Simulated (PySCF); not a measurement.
**CuNH₄O: single-point calculation (part 1 of 3)**

The run: single-point calculation of CuNH₄O. Method and program: NEVPT2/6-31++G**, RHF (PySCF 2.14.0).

The geometry was optimised with HF/3-21G. Figures and captions count atoms from 1; the log counts them from 0 in places.

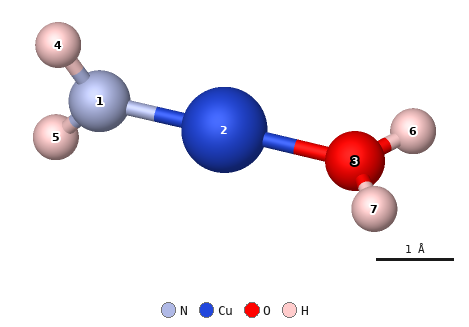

*The input geometry (ball-and-stick view, seen at a tilt; atoms are numbered from 1 in the order of the input). Sticks mark near contacts.*

**Summary**

| quantity | value |
| --- | --- |
| outcome | converged |
| total energy | −1771.017371 hartree |
| SCF energy | −1770.276244 hartree |
| correlation energy | −0.741127 hartree |
| basis functions | 94 |
| HOMO of the SCF reference | −7.70 eV |
| LUMO of the SCF reference | 0.39 eV |
| hardware | 1 thread of Arm Neoverse V1, 24 GiB of memory available, shared host |
| wall time | 2.5 min |
| peak memory | 0.38 GiB |

**Input (input.py)**
```python
import numpy
from pyscf import gto, scf, mp, mcscf, mrpt

mol = gto.Mole()
mol.atom = [
    ('N', (-1.082280, 1.259342, -0.318957)),
    ('Cu', (0.024545, -0.006812, 0.003154)),
    ('O', (1.191674, -1.327812, 0.354841)),
    ('H', (-0.978616, 1.959181, -1.032234)),
    ('H', (-1.947615, 1.416649, 0.166577)),
    ('H', (1.163070, -2.194393, -0.061695)),
    ('H', (1.920271, -1.238990, 0.976532)),
]
mol.max_memory = 1860
mol.basis = '6-31++g**'
mol.verbose = 4
mol.build()

hf = mol.RHF()
hf.max_cycle = 100
hf.kernel()
if not hf.converged:
    hf = hf.newton().run(hf.mo_coeff, hf.mo_occ)

pt = mp.MP2(scf.addons.convert_to_uhf(hf)).run()
noons, natorbs = mcscf.addons.make_natural_orbitals(pt)
print('natural occupations', numpy.round(noons[:40], 4))
cas = mcscf.CASSCF(hf, 10, 10)
cas.fix_spin_(ss=0.0)
cas.natorb = True
cas.kernel(natorbs)
e_pt2 = mrpt.NEVPT(cas).kernel()
e_tot = cas.e_tot + e_pt2
print('Final energy', e_tot)
hf.analyze()
```

Command:
```bash
OMP_NUM_THREADS=1 python input.py
```

**What the program printed**
```
PySCF version 2.14.0

[INPUT] num. atoms = 7
[INPUT] num. electrons = 48
[INPUT] charge = 0
[INPUT] spin (= nelec alpha-beta = 2S) = 0
[INPUT] symmetry False subgroup None
[INPUT] Mole.unit = angstrom
[INPUT] Symbol           X                Y                Z      unit          X                Y                Z       unit  Magmom
[INPUT]  1 N     -1.082280000000   1.259342000000  -0.318957000000 AA   -2.045212790094   2.379811477162  -0.602741375513 Bohr   0.0
[INPUT]  2 Cu     0.024545000000  -0.006812000000   0.003154000000 AA    0.046383327727  -0.012872814361   0.005960196197 Bohr   0.0
[INPUT]  3 O      1.191674000000  -1.327812000000   0.354841000000 AA    2.251937489765  -2.509201024911   0.670552307767 Bohr   0.0
[INPUT]  4 H     -0.978616000000   1.959181000000  -1.032234000000 AA   -1.849316221117   3.702315518452  -1.950639556464 Bohr   0.0
[INPUT]  5 H     -1.947615000000   1.416649000000   0.166577000000 AA   -3.680458946095   2.677078624639   0.314784908652 Bohr   0.0
[INPUT]  6 H      1.163070000000  -2.194393000000  -0.061695000000 AA    2.197883763698  -4.146801779663  -0.116586653255 Bohr   0.0
[INPUT]  7 H      1.920271000000  -1.238990000000   0.976532000000 AA    3.628786274945  -2.341351771075   1.845378031874 Bohr   0.0

nuclear repulsion = 185.625718493989
number of shells = 44
number of NR pGTOs = 191
number of NR cGTOs = 94
basis = 6-31++g**
ecp = {}

******** <class 'pyscf.scf.hf.RHF'> ********
method = RHF
initial guess = minao
damping factor = 0
level_shift factor = 0
DIIS = <class 'pyscf.scf.diis.CDIIS'>
diis_start_cycle = 1
diis_space = 8
diis_damp = 0
SCF conv_tol = 1e-09
SCF conv_tol_grad = None
SCF max_cycles = 100
direct_scf = True
direct_scf_tol = 1e-13
Set gradient conv threshold to 3.16228e-05
Initial guess from minao.
init E= -1769.97427760491
  HOMO = -0.24911092928207  LUMO = -0.0212419528651515  gap/eV = 6.20063
cycle= 1 E= -1770.19415294683  delta_E= -0.22  |g|= 0.591  |ddm|= 2.15
  HOMO = -0.198616194182219  LUMO = 0.00777336431201192  gap/eV = 5.61615
cycle= 2 E= -1770.24628573353  delta_E= -0.0521  |g|= 0.366  |ddm|= 0.803
  HOMO = -0.271948634327035  LUMO = 0.0107855137966721  gap/eV = 7.69359
cycle= 3 E= -1770.27074496458  delta_E= -0.0245  |g|= 0.128  |ddm|= 0.297
  HOMO = -0.283305899096641  LUMO = 0.0130383238637304  gap/eV = 8.06394
cycle= 4 E= -1770.27393747199  delta_E= -0.00319  |g|= 0.0463  |ddm|= 0.224
  HOMO = -0.27668012752921  LUMO = 0.0145299406440609  gap/eV = 7.92423
cycle= 5 E= -1770.27548848564  delta_E= -0.00155  |g|= 0.0388  |ddm|= 0.114
  HOMO = -0.281251473149947  LUMO = 0.0145637804983192  gap/eV = 8.04954
cycle= 6 E= -1770.27611884156  delta_E= -0.00063  |g|= 0.014  |ddm|= 0.126
  HOMO = -0.281702416666629  LUMO = 0.0143586900630845  gap/eV = 8.05623
cycle= 7 E= -1770.27622512766  delta_E= -0.000106  |g|= 0.00489  |ddm|= 0.0556
  HOMO = -0.282628658118724  LUMO = 0.0143645848144009  gap/eV = 8.08160
cycle= 8 E= -1770.27624015781  delta_E= -1.5e-05  |g|= 0.00163  |ddm|= 0.0182
  HOMO = -0.282855685344069  LUMO = 0.0143360873001797  gap/eV = 8.08700
cycle= 9 E= -1770.27624370267  delta_E= -3.54e-06  |g|= 0.000403  |ddm|= 0.00957
  HOMO = -0.282917543925008  LUMO = 0.0143270122467509  gap/eV = 8.08844
cycle= 10 E= -1770.27624388694  delta_E= -1.84e-07  |g|= 8.97e-05  |ddm|= 0.0021
  HOMO = -0.282926317663382  LUMO = 0.0143273787518519  gap/eV = 8.08869
cycle= 11 E= -1770.27624389486  delta_E= -7.92e-09  |g|= 2.35e-05  |ddm|= 0.000331
  HOMO = -0.282929561315479  LUMO = 0.0143276323481523  gap/eV = 8.08878
cycle= 12 E= -1770.27624389542  delta_E= -5.52e-10  |g|= 9.04e-06  |ddm|= 8.51e-05
  HOMO = -0.282928968495927  LUMO = 0.0143277979926149  gap/eV = 8.08877
```

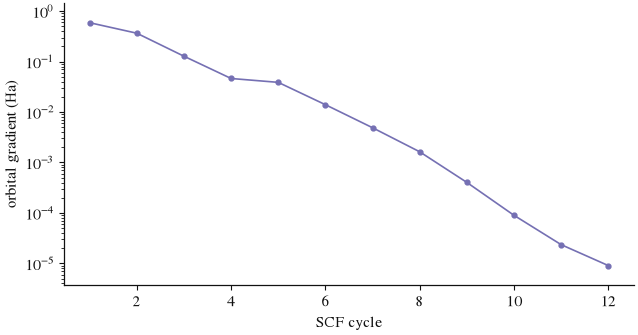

*Convergence of the self-consistent field: orbital gradient against the SCF cycle.*

The residual falls at every step.

```
Extra cycle  E= -1770.27624389547  delta_E= -5.5e-11  |g|= 5.54e-06  |ddm|= 1.65e-05
converged SCF energy = -1770.27624389547

******** <class 'pyscf.mp.ump2.UMP2'> ********
nocc = (np.int64(24), np.int64(24)), nmo = (94, 94)
E(UMP2) = -1771.0781005173  E_corr = -0.801856621828731
E(SCS-UMP2) = -1771.02515545413  E_corr = -0.748911558654735
E_corr(same-spin) = -0.246134293315086
E_corr(oppo-spin) = -0.555722328513644
natural occupations [2.     2.     2.     2.     2.     1.9999 1.9999 1.999  1.9971 1.9971
 1.9961 1.986  1.9811 1.978  1.9775 1.9749 1.9728 1.9692 1.9674 1.9673
 1.964  1.9585 1.956  1.9326 0.0697 0.032  0.0271 0.0251 0.0214 0.0212
 0.021  0.0192 0.0184 0.0179 0.0177 0.0127 0.0109 0.01   0.0094 0.0083]

******** <class 'pyscf.mcscf.mc1step.CASSCF'> ********
CAS (5e+5e, 10o), ncore = 19, nvir = 65
max_cycle_macro = 50
max_cycle_micro = 4
conv_tol = 1e-07
conv_tol_grad = None
orbital rotation max_stepsize = 0.02
orbital rotation threshold for CI restart = 0.01
augmented hessian ah_max_cycle = 30
augmented hessian ah_conv_tol = 1e-12
augmented hessian ah_linear dependence = 1e-14
augmented hessian ah_level shift = 1e-08
augmented hessian ah_start_tol = 2.5
augmented hessian ah_start_cycle = 3
augmented hessian ah_grad_trust_region = 3
kf_trust_region = 3
kf_interval = 4
ci_response_space = 4
ci_grad_trust_region = 3
with_dep4 0
natorb = True
canonicalization = True
sorting_mo_energy = False
ao2mo_level = 2
internal_rotation = False
******** <class 'pyscf.fci.addons.SpinPenaltyFCISolver'> ********
max. cycles = 50
conv_tol = 1e-08
davidson only = True
linear dependence = 1e-12
level shift = 0.001
max iter space = 12
nroots = 1
pspace_size = 400
spin = None
CASCI E = -1770.34914892510  S^2 = 0.0000000
Set conv_tol_grad to 0.000316228
macro iter   1 ( 21 JK    4 micro), CASSCF E = -1770.36078943212  dE = -1.16405070e-02  S^2 = 0.0000000
               |grad[o]|=0.0957  |grad[c]|=0.0187  |ddm|=0.0189  |maxRot[o]|=0.315
macro iter   2 ( 21 JK    4 micro), CASSCF E = -1770.37324026082  dE = -1.24508287e-02  S^2 = 0.0000000
               |grad[o]|=0.0813  |grad[c]|=0.0362  |ddm|=0.0226  |maxRot[o]|=0.315
macro iter   3 ( 21 JK    4 micro), CASSCF E = -1770.38430263298  dE = -1.10623722e-02  S^2 = 0.0000000
               |grad[o]|=0.0674  |grad[c]|=0.0198  |ddm|=0.0178  |maxRot[o]|=0.222
macro iter   4 ( 21 JK    4 micro), CASSCF E = -1770.39049490340  dE = -6.19227043e-03  S^2 = 0.0000000
               |grad[o]|=0.0479  |grad[c]|=0.0186  |ddm|=0.0141  |maxRot[o]|=0.269
macro iter   5 ( 21 JK    4 micro), CASSCF E = -1770.39787628881  dE = -7.38138540e-03  S^2 = 0.0000000
               |grad[o]|=0.0312  |grad[c]|=0.0504  |ddm|=0.0217  |maxRot[o]|= 0.26
macro iter   6 ( 21 JK    4 micro), CASSCF E = -1770.40857013845  dE = -1.06938496e-02  S^2 = 0.0000000
               |grad[o]|=0.0243  |grad[c]|=0.0579  |ddm|=0.0438  |maxRot[o]|=0.205
macro iter   7 ( 21 JK    4 micro), CASSCF E = -1770.41690743162  dE = -8.33729317e-03  S^2 = 0.0000000
               |grad[o]|=0.0242  |grad[c]|=0.0597  |ddm|=0.0188  |maxRot[o]|=0.273
macro iter   8 ( 21 JK    4 micro), CASSCF E = -1770.42190043452  dE = -4.99300290e-03  S^2 = 0.0000000
               |grad[o]|=0.0191  |grad[c]|=0.0717  |ddm|=0.0111  |maxRot[o]|=0.178
macro iter   9 ( 21 JK    4 micro), CASSCF E = -1770.42309090847  dE = -1.19047395e-03  S^2 = 0.0000000
               |grad[o]|=0.0142  |grad[c]|=0.0128  |ddm|=0.00739  |maxRot[o]|=0.117
macro iter  10 ( 19 JK    4 micro), CASSCF E = -1770.42347685067  dE = -3.85942200e-04  S^2 = 0.0000000
               |grad[o]|=0.0064  |grad[c]|=0.0141  |ddm|=0.00565  |maxRot[o]|=0.0758
macro iter  11 ( 21 JK    4 micro), CASSCF E = -1770.42340805129  dE =  6.87993797e-05  S^2 = 0.0000000
               |grad[o]|=0.00701  |grad[c]|=0.0128  |ddm|=0.00404  |maxRot[o]|=0.0176
macro iter  12 ( 21 JK    4 micro), CASSCF E = -1770.42385761367  dE = -4.49562377e-04  S^2 = 0.0000000
               |grad[o]|=0.006  |grad[c]|=0.00816  |ddm|=0.00335  |maxRot[o]|=0.048
macro iter  13 ( 12 JK    3 micro), CASSCF E = -1770.42452247867  dE = -6.64865004e-04  S^2 = 0.0000000
               |grad[o]|=0.00518  |grad[c]|=0.0102  |ddm|=0.00511  |maxRot[o]|=0.082
macro iter  14 ( 20 JK    4 micro), CASSCF E = -1770.42468508112  dE = -1.62602452e-04  S^2 = 0.0000000
               |grad[o]|=0.00366  |grad[c]|=0.0121  |ddm|=0.00496  |maxRot[o]|=0.0316
macro iter  15 ( 21 JK    4 micro), CASSCF E = -1770.42469789222  dE = -1.28110994e-05  S^2 = 0.0000000
               |grad[o]|=0.00401  |grad[c]|=0.00878  |ddm|=0.00305  |maxRot[o]|=0.00735
macro iter  16 ( 21 JK    4 micro), CASSCF E = -1770.42469890026  dE = -1.00803754e-06  S^2 = 0.0000000
               |grad[o]|=0.0039  |grad[c]|=0.0097  |ddm|=0.00343  |maxRot[o]|=0.0048
macro iter  17 ( 21 JK    4 micro), CASSCF E = -1770.42469910704  dE = -2.06780896e-07  S^2 = 0.0000000
               |grad[o]|=0.00389  |grad[c]|=0.0103  |ddm|=0.00366  |maxRot[o]|=0.00369
macro iter  18 ( 21 JK    4 micro), CASSCF E = -1770.42469830111  dE =  8.05930540e-07  S^2 = 0.0000000
               |grad[o]|=0.0039  |grad[c]|=0.0107  |ddm|=0.00374  |maxRot[o]|=0.00337
macro iter  19 ( 16 JK    4 micro), CASSCF E = -1770.42495213335  dE = -2.53832235e-04  S^2 = 0.0000000
               |grad[o]|=0.00389  |grad[c]|=0.00592  |ddm|=0.00232  |maxRot[o]|=0.0603
macro iter  20 ( 19 JK    4 micro), CASSCF E = -1770.42499346725  dE = -4.13339067e-05  S^2 = 0.0000000
               |grad[o]|=0.00223  |grad[c]|=0.00398  |ddm|=0.00135  |maxRot[o]|=0.015
macro iter  21 ( 14 JK    4 micro), CASSCF E = -1770.42502085579  dE = -2.73885419e-05  S^2 = 0.0000000
               |grad[o]|=0.00207  |grad[c]|=0.00327  |ddm|=0.00122  |maxRot[o]|=0.013
macro iter  22 ( 12 JK    4 micro), CASSCF E = -1770.42504485377  dE = -2.39979788e-05  S^2 = 0.0000000
               |grad[o]|=0.00152  |grad[c]|=0.00176  |ddm|=0.000574  |maxRot[o]|=0.0186
macro iter  23 ( 19 JK    4 micro), CASSCF E = -1770.42505261641  dE = -7.76263391e-06  S^2 = 0.0000000
               |grad[o]|=0.000825  |grad[c]|=0.000378  |ddm|=0.000237  |maxRot[o]|=0.0133
macro iter  24 ( 13 JK    2 micro), CASSCF E = -1770.42505311872  dE = -5.02316425e-07  S^2 = 0.0000000
               |grad[o]|=0.000201  |grad[c]|=0.000102  |ddm|=8.1e-05  |maxRot[o]|=0.0036
macro iter  25 (  4 JK    1 micro), CASSCF E = -1770.42505312577  dE = -7.04812919e-09  S^2 = 0.0000000
               |grad[o]|=5.34e-05  |grad[c]|=4.14e-05  |ddm|=2.15e-05  |maxRot[o]|=0.000519
1-step CASSCF converged in  25 macro (463 JK  94 micro) steps
CASSCF canonicalization
Natural occ [1.98726806 1.98574191 1.97947376 1.9704358  1.9521989  0.05872762
 0.02993063 0.01380342 0.01259005 0.00982984]
Natural orbital (expansion on meta-Lowdin AOs) in CAS space
               #1        #2        #3        #4        #5
0 N 1s          -0.00000   0.00001  -0.00528   0.00004  -0.00000
0 N 2s          -0.00002   0.00043  -0.48217   0.00238   0.13201
0 N 3s          -0.00008  -0.00063  -0.02186   0.00070   0.02661
0 N 4s          -0.00003  -0.00020   0.02454   0.00016  -0.00781
0 N 2px         -0.00610   0.06938  -0.47790   0.45171   0.11490
0 N 2py         -0.00326   0.08506   0.54088   0.56074  -0.13251
0 N 2pz          0.00826   0.09450  -0.14169   0.61886   0.03289
0 N 3px         -0.03207   0.00784  -0.03048   0.09693   0.00539
0 N 3py         -0.01781   0.01007   0.03415   0.11951  -0.00612
0 N 3pz          0.03964   0.01059  -0.00913   0.13243   0.00153
0 N 4px         -0.00118  -0.00986   0.00955   0.04688  -0.02446
0 N 4py         -0.00066  -0.01183  -0.01132   0.05776   0.02817
0 N 4pz          0.00134  -0.01330   0.00264   0.06402  -0.00698
0 N 3dxy         0.00420   0.00036   0.00655  -0.00025  -0.00529
0 N 3dyz        -0.01142  -0.00543   0.00081   0.00068   0.00214
0 N 3dz^2        0.00461   0.00310   0.00382  -0.00055  -0.00375
0 N 3dxz         0.00686   0.00738  -0.00279  -0.00126   0.00577
0 N 3dx2-y2     -0.01183   0.01091   0.00138  -0.00168  -0.00201
1 Cu 1s          0.00000   0.00000   0.00035   0.00000   0.00015
1 Cu 2s         -0.00000  -0.00002   0.00076   0.00001  -0.00176
1 Cu 3s         -0.00002  -0.00023  -0.01304  -0.00005   0.00748
1 Cu 4s         -0.00004   0.00045   0.44659   0.00372   0.42710
1 Cu 5s         -0.00001   0.00015   0.00841  -0.00015  -0.00371
1 Cu 2px        -0.00017   0.00033   0.00019   0.00004  -0.00003
1 Cu 2py        -0.00009   0.00042  -0.00022   0.00005   0.00004
1 Cu 2pz         0.00021   0.00045   0.00006   0.00006  -0.00001
1 Cu 3px         0.00394  -0.01714  -0.01695   0.00055  -0.01639
1 Cu 3py         0.00186  -0.02275   0.01934   0.00105   0.01883
1 Cu 3pz        -0.00480  -0.02408  -0.00496   0.00091  -0.00467
1 Cu 4px         0.00837  -0.02055   0.03505   0.07090  -0.01167
1 Cu 4py         0.00421  -0.02731  -0.04061   0.08722   0.01325
1 Cu 4pz        -0.01017  -0.02882   0.01005   0.09672  -0.00324
1 Cu 5px         0.00078   0.00105  -0.00333   0.03075  -0.00879
1 Cu 5py         0.00037   0.00112   0.00359   0.03834   0.01022
1 Cu 5pz        -0.00091   0.00135  -0.00098   0.04219  -0.00230
1 Cu 3dxy       -0.22514  -0.02888  -0.00170   0.00395  -0.72051
1 Cu 3dyz        0.60232   0.35889  -0.00412  -0.04761  -0.21954
1 Cu 3dz^2      -0.23726  -0.21307  -0.00009   0.02810  -0.38575
1 Cu 3dxz       -0.36247  -0.50144  -0.00445   0.06597   0.18027
1 Cu 3dx2-y2     0.62129  -0.73242   0.00071   0.09601  -0.09036
1 Cu 4dxy        0.00337   0.00025   0.00723  -0.00025   0.00313
1 Cu 4dyz       -0.00913  -0.00412   0.00186   0.00507   0.00109
1 Cu 4dz^2       0.00361   0.00235   0.00396  -0.00284   0.00164
1 Cu 4dxz        0.00549   0.00565  -0.00225  -0.00695  -0.00057
1 Cu 4dx2-y2    -0.00941   0.00828   0.00103  -0.01005   0.00035
1 Cu 4f-3       -0.00072   0.00250  -0.00204  -0.00398  -0.00267
1 Cu 4f-2        0.00075   0.00218  -0.00153  -0.00375  -0.00200
1 Cu 4f-1        0.00010   0.00156   0.00160  -0.00265   0.00199
1 Cu 4f+0        0.00039   0.00168  -0.00119  -0.00252  -0.00157
1 Cu 4f+1       -0.00060  -0.00058  -0.00162   0.00074  -0.00206
1 Cu 4f+2        0.00040  -0.00076  -0.00073   0.00118  -0.00098
1 Cu 4f+3        0.00029  -0.00222  -0.00288   0.00366  -0.00364
2 O 1s           0.00000   0.00000  -0.00021  -0.00000  -0.00030
2 O 2s           0.00034   0.00044   0.07577   0.00056   0.05376
2 O 3s           0.00030   0.00019   0.02747   0.00025   0.02109
2 O 4s           0.00010   0.00009   0.00197   0.00004  -0.00872
2 O 2px         -0.02644  -0.00591  -0.04332   0.00698  -0.01344
2 O 2py         -0.01478  -0.00702   0.04877   0.00959   0.01542
2 O 2pz          0.03286  -0.00799  -0.01333   0.00989  -0.00412
2 O 3px          0.01298  -0.04157  -0.01191   0.02221   0.01198
2 O 3py          0.00706  -0.05167   0.01271   0.02825  -0.01383
2 O 3pz         -0.01620  -0.05663  -0.00382   0.03063   0.00373
2 O 4px          0.00145  -0.00444   0.01511   0.01023   0.01674
```
